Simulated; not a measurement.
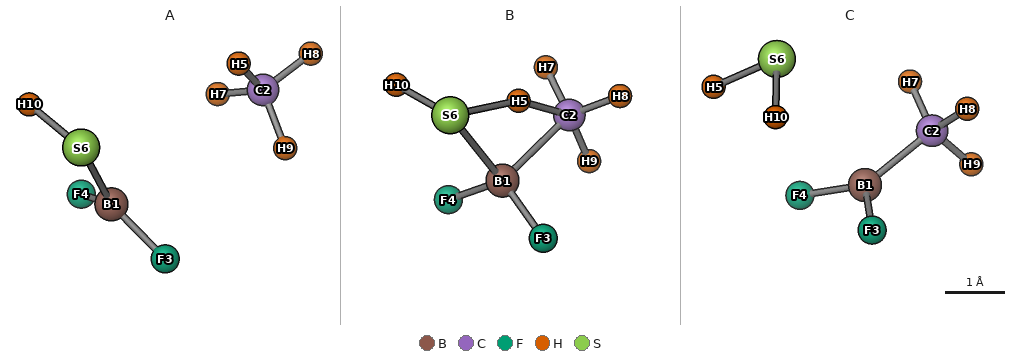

Three geometries of CH$_{5}$BF$_{2}$S: a saddle point and the two minima that it joins, in shuffled order. A ball-and-stick model, seen at a tilt. Sticks join atoms that are closer than about 1.2 times the sum of their covalent radii (a little more with hydrogen).

Stationary points at PBE0-D4/def2-TZVP, single-point energies with CCSD(T)/CBS, B3LYP-D4, BHLYP-D4, SPW92 (LDA) (def2-TZVPP where no basis is named). The energies are electronic, without zero-point or thermal terms, and both ends are the minima reached downhill from the saddle, with any fragments still in contact. CCSD(T)/CBS stands for a frozen-core estimate: MP2 correlation extrapolated from def2-TZVPP and def2-QZVPP, CCSD(T) minus MP2 from the smaller set.

Which frame is the transition state, what reaction does it lead through, and what barrier is to be expected?

Frame B is the saddle point. Counted by bonded pieces, C holds CH₃BF₂ + H₂S and A holds BHSF₂ + CH₄. From C over the saddle to A, bonds form: B1–S6 (3.17 → 2.08 → 1.80 Å), C2–H5 (4.14 → 1.42 → 1.09 Å). Bonds break: B1–C2 (1.55 → 1.76 → 3.44 Å), H5–S6 (1.34 → 1.65 → 3.48 Å). The saddle has one imaginary mode, 1128i cm⁻¹. With CCSD(T)/CBS the barrier is 1.81 eV from C and 2.26 eV from A, and A lies 0.45 eV below C.

```
      level  barrier from C (eV)  barrier from A (eV)  A less C (eV)
CCSD(T)/CBS                 1.81                 2.26          −0.45
   B3LYP-D4                 1.81                 2.26          −0.45
   BHLYP-D4                 2.05                 2.47          −0.43
SPW92 (LDA)                 1.00                 1.40          −0.40
```

Against CCSD(T)/CBS, B3LYP-D4 comes closest on the barrier from C (0.00 eV) and SPW92 (LDA) misses most (−0.81 eV).

Limits of the set-up: the start holds two separate molecules, 3.0 Å apart at their closest, whose relative position is a soft coordinate.

Timing: 12 of the runs behind this (inputs of 10 atoms) took 1.6 s to 3 min of wall time each (median 3.3 s), on 4 threads of Arm Neoverse N1. For example: B3LYP-D4/def2-TZVPP (3 runs), 3.1 to 3.7 s each; BHLYP-D4/def2-TZVPP (3 runs), 3.3 to 3.9 s each; PBE0-D4/def2-TZVP vibrational analysis (3 runs), 2.7 to 3 min each. Launch command: `dft run in.yaml --threads 4 --pin off --events-out ev --progress --plain --max-ram 9574MiB`. The times give a sense of scale, and aren't a controlled comparison. The hosts were shared with other jobs. The program was a development build.
